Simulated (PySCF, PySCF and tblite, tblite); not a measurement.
**C₆H₁₁Cl: a path driven as ring inversion, and NMR exchange**

How fast is ring inversion in C₆H₁₁Cl (`ClC1CCCCC1`), and when do the exchanging lines merge?

Programs: PySCF 2.14.0 with density-fitted response routines of our own, and tblite 0.8.0. All values are computed, except where a source is named. Atoms count from 0 throughout.

## 1. The starting structure

18 atoms, charge 0, multiplicity 1; geometry from: force field or distance geometry start.

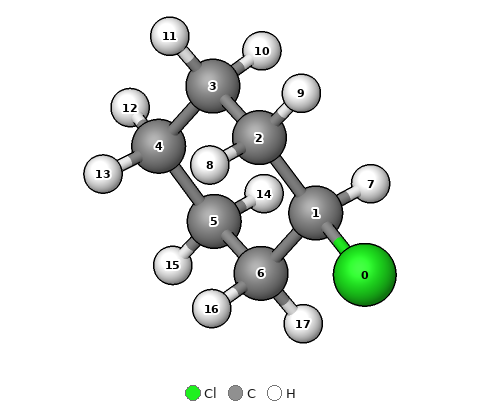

The starting geometry (chlorine green, carbon grey, hydrogen white), atoms numbered.

## 2. GFN2-xTB relaxation, start minimum

The job: settings as JSON, then the geometry in Å.

```
{"job": {"xc": "GFN2-xTB", "basis": "xTB", "kind": "relax"}, "charge": 0, "multiplicity": 1}
Cl    -1.861200     2.381700    -0.742100
C     -0.810900     1.198600     0.050300
C      0.581800     1.197600    -0.597700
C      1.486000     0.151600     0.007300
C      0.849300    -1.244500    -0.016300
C     -0.535900    -1.249100     0.623000
C     -1.446700    -0.189800     0.005600
H     -0.705900     1.519700     1.108100
H      0.482500     1.003600    -1.676200
H      1.034500     2.187000    -0.490700
H      1.704000     0.413000     1.054200
H      2.439300     0.123300    -0.517200
H      1.495800    -1.960200     0.497300
H      0.768500    -1.575000    -1.068600
H     -0.432300    -1.050700     1.703400
H     -0.987900    -2.238500     0.529300
H     -1.663900    -0.468600    -1.026600
H     -2.405400    -0.193500     0.545300
```

Launch:

```console
OMP_NUM_THREADS=1 python ens_run.py task.json out
```

The driver reads the study from task.json and runs its stages one after another.

The log of the run:

```text
step      E/eV     max force
  0    -626.74370    1.027
  1    -626.77572    0.400
  2    -626.78032    0.179
  3    -626.78409    0.134
  4    -626.78593    0.141
  5    -626.78815    0.136
  6    -626.78953    0.088
  7    -626.79060    0.081
  8    -626.79157    0.110
  9    -626.79278    0.102
 10    -626.79398    0.080
 11    -626.79498    0.078
 12    -626.79585    0.109
 13    -626.79679    0.120
 14    -626.79777    0.091
 15    -626.79846    0.053
 16    -626.79878    0.046
 17    -626.79897    0.045
 18    -626.79917    0.045
 19    -626.79933    0.029
 20    -626.79943    0.024
 21    -626.79947    0.026
 22    -626.79951    0.023
 23    -626.79956    0.017
 24    -626.79960    0.016
 25    -626.79963    0.012
 26    -626.79966    0.012
 27    -626.79968    0.013
 28    -626.79970    0.010
 29    -626.79971    0.007
 30    -626.79972    0.006
 31    -626.79972    0.006
 32    -626.79973    0.004
 33    -626.79973    0.002
```

Relaxing gained 0.056 eV and moved the atoms by 0.05 Å on average (rms).

## 3. Relaxed scan, ring torsion 2 driven

The job: settings as JSON, then the geometry in Å.

```
{"job": {"xc": "GFN2-xTB", "basis": "xTB", "coordinate": [["t", [2, 3, 4, 5], 1.0]], "kind": "drive"}, "charge": 0, "multiplicity": 1}
Cl    -1.857513     2.389681    -0.702026
C     -0.787272     1.175524     0.073753
C      0.569943     1.183607    -0.612172
C      1.480548     0.141996     0.036618
C      0.844937    -1.243103    -0.035621
C     -0.521860    -1.236372     0.642267
C     -1.435844    -0.197602    -0.006305
H     -0.690256     1.491851     1.116221
H      0.438280     0.948791    -1.670471
H      1.018142     2.176087    -0.539524
H      1.651046     0.409589     1.081895
H      2.446922     0.138081    -0.470202
H      1.494879    -1.975849     0.446159
H      0.728915    -1.534477    -1.081717
H     -0.400812    -1.001743     1.702275
H     -0.982630    -2.222743     0.567726
H     -1.600457    -0.455803    -1.054506
H     -2.405727    -0.181198     0.493972
```

The log of the run:

```text
point  coordinate     E/eV
  0    -44.200     -626.74446
  1    -30.200     -626.61605
  2    -15.700     -626.46797
  3     -0.700     -626.35423
  4     14.500     -626.32098
  5     29.500     -626.37205
  6     44.100     -626.46537
  7     58.100     -626.54408
```

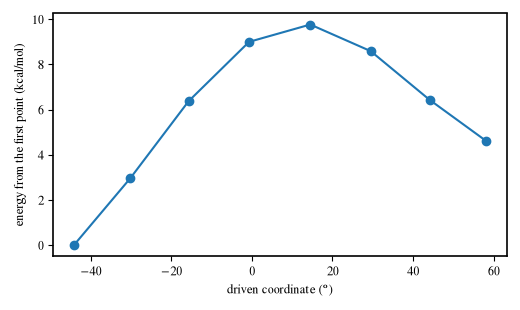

Energy along the scan.

## 4. Relaxed scan, ring torsion 5 driven

The job: settings as JSON, then the geometry in Å.

```
{"job": {"xc": "GFN2-xTB", "basis": "xTB", "coordinate": [["t", [5, 6, 1, 2], 1.0]], "kind": "drive"}, "charge": 0, "multiplicity": 1}
Cl    -1.816918     2.480006    -0.324304
C     -0.762529     1.129208     0.206969
C      0.630702     1.295611    -0.400960
C      1.330060    -0.062915    -0.549486
C      0.902980    -1.008224     0.567781
C     -0.587266    -1.349818     0.438887
C     -1.379737    -0.199018    -0.198132
H     -0.730313     1.206128     1.296466
H      0.546336     1.768258    -1.380685
H      1.222158     1.957627     0.233637
H      2.410910     0.082168    -0.530805
H      1.075655    -0.513591    -1.510026
H      1.097549    -0.529031     1.529127
H      1.495643    -1.923444     0.532723
H     -0.992086    -1.574234     1.426981
H     -0.712546    -2.242090    -0.176087
H     -1.360771    -0.276844    -1.286272
H     -2.422515    -0.242671     0.118618
```

The log of the run:

```text
point  coordinate     E/eV
  0     53.800     -626.51809
  1     40.000     -626.42850
  2     25.800     -626.34447
  3     11.200     -626.31445
  4     -3.500     -626.37233
  5    -17.900     -626.50183
  6    -31.800     -626.64647
  7    -45.100     -626.75328
  8    -57.900     -626.77032
```

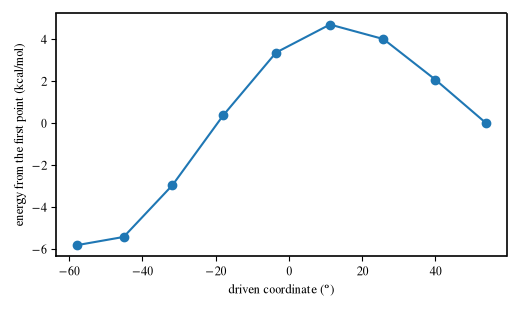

Energy along the scan.

## 5. Nudged elastic band, leg 1

The job: settings as JSON, then the geometry in Å.

```
{"job": {"xc": "GFN2-xTB", "basis": "xTB", "kind": "neb"}, "charge": 0, "multiplicity": 1}
Cl    -1.857513     2.389681    -0.702026
C     -0.787272     1.175524     0.073753
C      0.569943     1.183607    -0.612172
C      1.480548     0.141996     0.036618
C      0.844937    -1.243103    -0.035621
C     -0.521860    -1.236372     0.642267
C     -1.435844    -0.197602    -0.006305
H     -0.690256     1.491851     1.116221
H      0.438280     0.948791    -1.670471
H      1.018142     2.176087    -0.539524
H      1.651046     0.409589     1.081895
H      2.446922     0.138081    -0.470202
H      1.494879    -1.975849     0.446159
H      0.728915    -1.534477    -1.081717
H     -0.400812    -1.001743     1.702275
H     -0.982630    -2.222743     0.567726
H     -1.600457    -0.455803    -1.054506
H     -2.405727    -0.181198     0.493972
```

The log of the run:

```text
image   E - E0 / eV
  0       0.0000
  1       0.0880
  2       0.2936
  3       0.4488
  4       0.4595
  5       0.3235
  6       0.2381
```

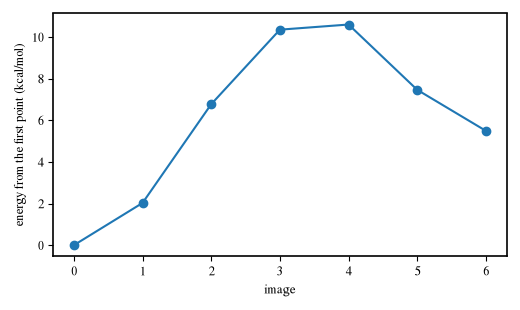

Energy along the band.

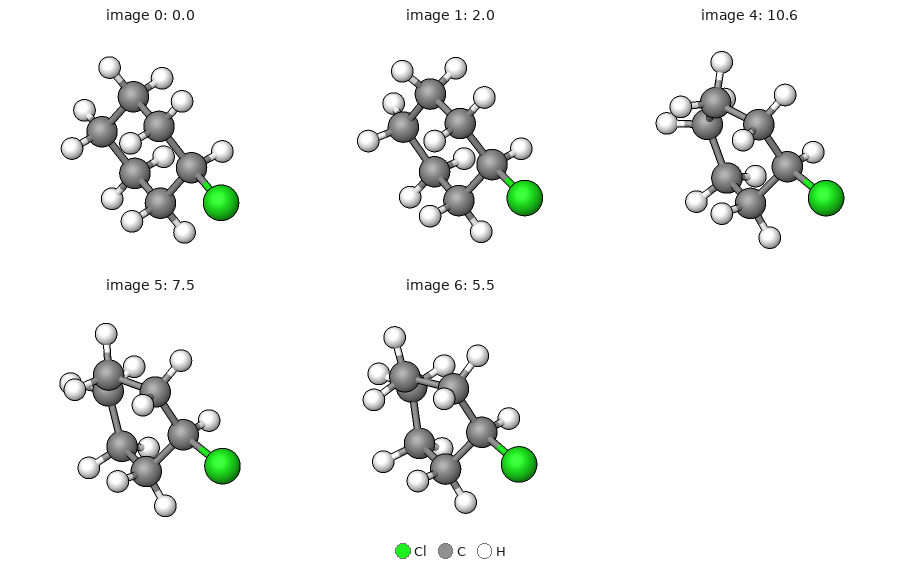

Images along the band, with energies in kcal/mol.

## 6. Saddle search, leg 1

The job: settings as JSON, then the geometry in Å.

```
{"job": {"xc": "GFN2-xTB", "basis": "xTB", "kind": "saddle"}, "charge": 0, "multiplicity": 1}
Cl    -1.859229     2.489517    -0.310885
C     -0.791594     1.139046     0.197800
C      0.556228     1.303004    -0.481713
C      1.449301     0.048099    -0.383227
C      0.901343    -1.167856     0.390130
C     -0.628244    -1.294241     0.528780
C     -1.404765    -0.193039    -0.186056
H     -0.710588     1.222549     1.284657
H      0.367696     1.515451    -1.535889
H      1.071362     2.169779    -0.066056
H      2.391630     0.330225     0.088178
H      1.695303    -0.267734    -1.397309
H      1.332593    -1.165037     1.391688
H      1.284145    -2.059833    -0.107656
H     -0.887689    -1.254187     1.588696
H     -0.959233    -2.263412     0.153710
H     -1.355186    -0.318605    -1.268993
H     -2.453071    -0.233726     0.114146
```

The log of the run:

```text
step      E/eV     max force
  0    -626.34020   0.0569
  1    -626.32677   0.0941
  2    -626.31970   0.1673
  3    -626.32407   0.0296
  4    -626.32101   0.0519
  5    -626.32107   0.0380
  6    -626.32120   0.0098
  7    -626.32120   0.0010
lowest wavenumbers (cm-1): -229.0 37.9 191.3 244.1 325.6 408.0
```

Point group C1; 1 imaginary mode, 229i cm⁻¹, carried by C3, C4, H11, H10. Steps downhill from it reached both ends.

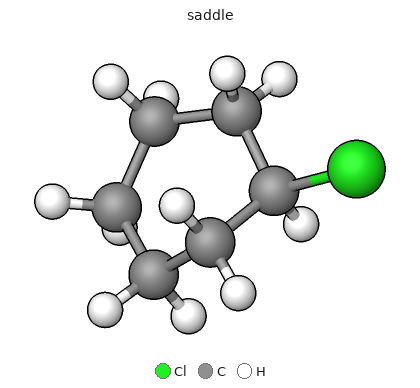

The saddle point.

## 7. Nudged elastic band, leg 2

The job: settings as JSON, then the geometry in Å.

```
{"job": {"xc": "GFN2-xTB", "basis": "xTB", "kind": "neb"}, "charge": 0, "multiplicity": 1}
Cl    -1.816918     2.480006    -0.324304
C     -0.762529     1.129208     0.206969
C      0.630702     1.295611    -0.400960
C      1.330060    -0.062915    -0.549486
C      0.902980    -1.008224     0.567781
C     -0.587266    -1.349818     0.438887
C     -1.379737    -0.199018    -0.198132
H     -0.730313     1.206128     1.296466
H      0.546336     1.768258    -1.380685
H      1.222158     1.957627     0.233637
H      2.410910     0.082168    -0.530805
H      1.075655    -0.513591    -1.510026
H      1.097549    -0.529031     1.529127
H      1.495643    -1.923444     0.532723
H     -0.992086    -1.574234     1.426981
H     -0.712546    -2.242090    -0.176087
H     -1.360771    -0.276844    -1.286272
H     -2.422515    -0.242671     0.118618
```

The log of the run:

```text
image   E - E0 / eV
  0       0.0000
  1       0.0917
  2       0.2293
  3       0.2068
  4       0.0174
  5      -0.1728
  6      -0.2166
```

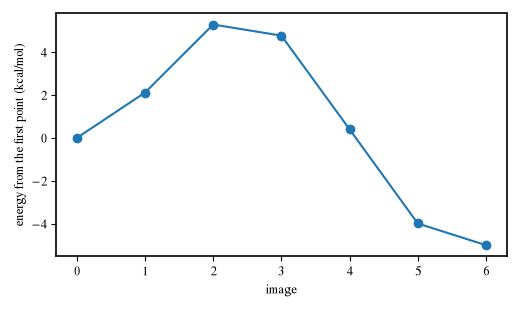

Energy along the band.

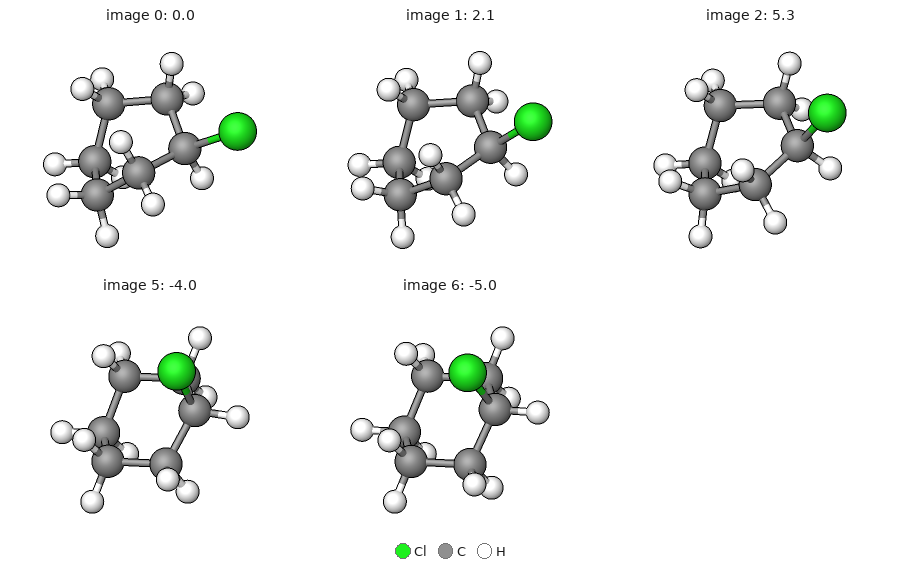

Images along the band, with energies in kcal/mol.

## 8. Saddle search, leg 2

The job: settings as JSON, then the geometry in Å.

```
{"job": {"xc": "GFN2-xTB", "basis": "xTB", "kind": "saddle"}, "charge": 0, "multiplicity": 1}
Cl    -1.718311     2.201511    -1.138575
C     -0.795521     1.201561     0.046188
C      0.702185     1.292965    -0.284016
C      1.355455    -0.058396    -0.548197
C      0.929414    -1.032984     0.539269
C     -0.532331    -1.402267     0.324704
C     -1.451306    -0.189021     0.074381
H     -0.976526     1.702630     1.000312
H      0.853004     1.949126    -1.142438
H      1.205829     1.753990     0.568409
H      2.439476     0.069702    -0.552539
H      1.058172    -0.444705    -1.524308
H      1.068291    -0.570834     1.519057
H      1.535973    -1.939413     0.506870
H     -0.896365    -1.967488     1.183897
H     -0.587495    -2.063824    -0.541959
H     -1.967004    -0.340725    -0.875438
H     -2.222940    -0.161828     0.844384
```

The log of the run:

```text
step      E/eV     max force
  0    -626.33230   0.0634
  1    -626.32295   0.0545
  2    -626.31653   0.1108
  3    -626.32031   0.0349
  4    -626.31749   0.0379
  5    -626.31603   0.0418
  6    -626.31603   0.0185
  7    -626.31622   0.0289
  8    -626.31638   0.0131
  9    -626.31649   0.0223
 10    -626.31663   0.0246
 11    -626.31698   0.0412
 12    -626.31738   0.0625
 13    -626.31837   0.0570
 14    -626.31953   0.0761
 15    -626.32086   0.0598
 16    -626.32201   0.0396
 17    -626.32226   0.0096
 18    -626.32234   0.0094
 19    -626.32234   0.0017
lowest wavenumbers (cm-1): -202.9 46.2 232.9 290.5 365.1 426.2
```

Point group C1; 1 imaginary mode, 203i cm⁻¹, carried by C5, H15, H14, C6. It was not shown to link both ends.

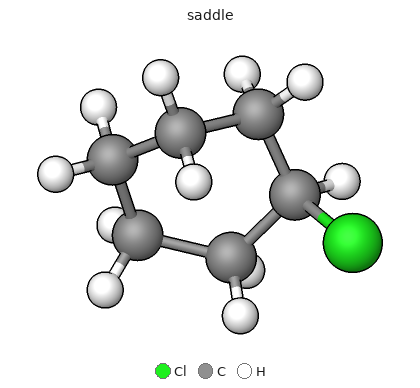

The saddle point.

## 9. Saddle search, leg 2

The job: settings as JSON, then the geometry in Å.

```
{"job": {"xc": "GFN2-xTB", "basis": "xTB", "kind": "saddle"}, "charge": 0, "multiplicity": 1}
Cl    -1.668175     2.087321    -1.323104
C     -0.803050     1.210829    -0.001118
C      0.709372     1.291258    -0.258743
C      1.363492    -0.055293    -0.538698
C      0.926462    -1.044519     0.531651
C     -0.531808    -1.403640     0.287471
C     -1.456972    -0.178414     0.144491
H     -1.032808     1.803609     0.887259
H      0.904728     1.978168    -1.083251
H      1.179125     1.714325     0.633008
H      2.447292     0.071484    -0.534422
H      1.069228    -0.427987    -1.521092
H      1.051995    -0.595835     1.519014
H      1.532582    -1.950852     0.493817
H     -0.900757    -2.034824     1.097419
H     -0.576469    -1.994397    -0.629946
H     -2.101741    -0.342191    -0.719710
H     -2.112497    -0.129041     1.015953
```

The log of the run:

```text
step      E/eV     max force
  0    -626.31445   0.0516
  1    -626.31497   0.0619
  2    -626.31562   0.0522
  3    -626.31592   0.0168
  4    -626.31605   0.0703
  5    -626.31613   0.0195
  6    -626.31630   0.0081
  7    -626.31641   0.0230
  8    -626.31637   0.0022
lowest wavenumbers (cm-1): -169.3 18.3 264.4 289.1 354.6 433.3
```

Point group C1; 1 imaginary mode, 169i cm⁻¹, carried by C6, H16, C5, H17. Steps downhill from it reached both ends.

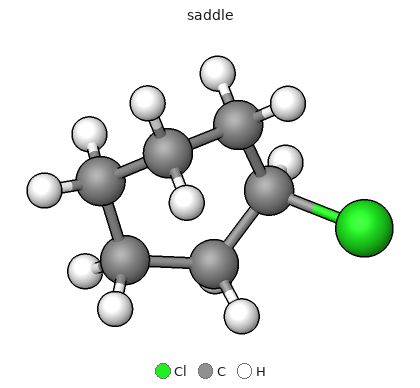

The saddle point.

## 10. Shieldings, start: BP86/pcSseg-1 in chloroform

The job: settings as JSON, then the geometry in Å.

```
{"job": {"kind": "nmr", "xc": "BP86", "basis": "pcSseg-1", "solvent": "chloroform", "pop": false}, "charge": 0, "multiplicity": 1}
Cl    -1.857513     2.389681    -0.702026
C     -0.787272     1.175524     0.073753
C      0.569943     1.183607    -0.612172
C      1.480548     0.141996     0.036618
C      0.844937    -1.243103    -0.035621
C     -0.521860    -1.236372     0.642267
C     -1.435844    -0.197602    -0.006305
H     -0.690256     1.491851     1.116221
H      0.438280     0.948791    -1.670471
H      1.018142     2.176087    -0.539524
H      1.651046     0.409589     1.081895
H      2.446922     0.138081    -0.470202
H      1.494879    -1.975849     0.446159
H      0.728915    -1.534477    -1.081717
H     -0.400812    -1.001743     1.702275
H     -0.982630    -2.222743     0.567726
H     -1.600457    -0.455803    -1.054506
H     -2.405727    -0.181198     0.493972
```

The log of the run:

```text
coarse grid: 14960 points
cycle   1  E = -695.3277992660  dE =  4.987e-01  |g| = 5.617e-01  |ddm| = 3.771e+00
cycle   2  E = -695.2184343657  dE =  1.094e-01  |g| = 8.653e-01  |ddm| = 1.291e+00
cycle   3  E = -695.4133487858  dE = -1.949e-01  |g| = 1.026e-01  |ddm| = 8.455e-01
cycle   4  E = -695.4156347226  dE = -2.286e-03  |g| = 3.375e-02  |ddm| = 1.534e-01
cycle   5  E = -695.4158434357  dE = -2.087e-04  |g| = 1.241e-02  |ddm| = 4.019e-02
cycle   6  E = -695.4158789272  dE = -3.549e-05  |g| = 3.295e-03  |ddm| = 1.311e-02
cycle   7  E = -695.4158814401  dE = -2.513e-06  |g| = 5.600e-04  |ddm| = 3.787e-03
final grid: 138088 points
cycle   8  E = -695.4724606359  dE = -7.691e-05  |g| = 7.302e-03  |ddm| = 3.982e-02
cycle   9  E = -695.4724459054  dE =  1.473e-05  |g| = 1.004e-02  |ddm| = 1.473e-02
cycle  10  E = -695.4724708257  dE = -2.492e-05  |g| = 1.681e-03  |ddm| = 9.766e-03
cycle  11  E = -695.4724714563  dE = -6.306e-07  |g| = 4.303e-04  |ddm| = 2.184e-03
cycle  12  E = -695.4724714360  dE =  2.028e-08  |g| = 1.125e-04  |ddm| = 4.876e-04
cycle  13  E = -695.4724714389  dE = -2.955e-09  |g| = 2.239e-05  |ddm| = 1.165e-04
cycle  14  E = -695.4724714391  dE = -1.241e-10  |g| = 4.685e-06  |ddm| = 2.840e-05
converged SCF energy = -695.4724714391

GIAO shielding tensors (ppm)
atom      isotropic    diamagn.    paramagn.     s11        s22        s33       span
  0 Cl     739.963    1146.338    -406.374    518.261    636.374   1065.255    546.994
  1 C      112.374     245.758    -133.383     78.244    109.142    149.737     71.492
  2 C      138.374     247.522    -109.148    124.963    134.535    155.624     30.662
  3 C      149.793     247.562     -97.769    144.276    148.255    156.849     12.574
  4 C      151.849     247.652     -95.803    146.848    151.431    157.267     10.419
  5 C      149.782     247.571     -97.789    144.280    148.240    156.825     12.545
  6 C      138.361     247.526    -109.165    124.981    134.501    155.601     30.620
  7 H       27.705      30.260      -2.554     22.927     29.239     30.950      8.023
  8 H       30.152      30.613      -0.461     26.661     30.078     33.717      7.056
  9 H       29.421      29.604      -0.183     24.537     29.381     34.345      9.808
 10 H       30.276      30.832      -0.556     26.562     28.571     35.693      9.131
 11 H       29.750      29.266       0.484     24.722     27.846     36.682     11.960
 12 H       29.993      29.337       0.655     25.451     27.745     36.782     11.331
 13 H       30.503      30.758      -0.255     27.283     28.279     35.948      8.665
 14 H       30.278      30.836      -0.558     26.568     28.573     35.693      9.125
 15 H       29.749      29.268       0.481     24.720     27.846     36.681     11.961
 16 H       30.152      30.614      -0.462     26.666     30.074     33.715      7.049
 17 H       29.422      29.606      -0.184     24.538     29.382     34.346      9.807
```

Wall time 11 s (1 thread of AMD EPYC 9R45, shared host); peak memory 0.76 GiB.

In short: HOMO -6.91 eV, LUMO -0.16 eV; dipole 2.95 D.

(Part 1 of 2 ends here.)
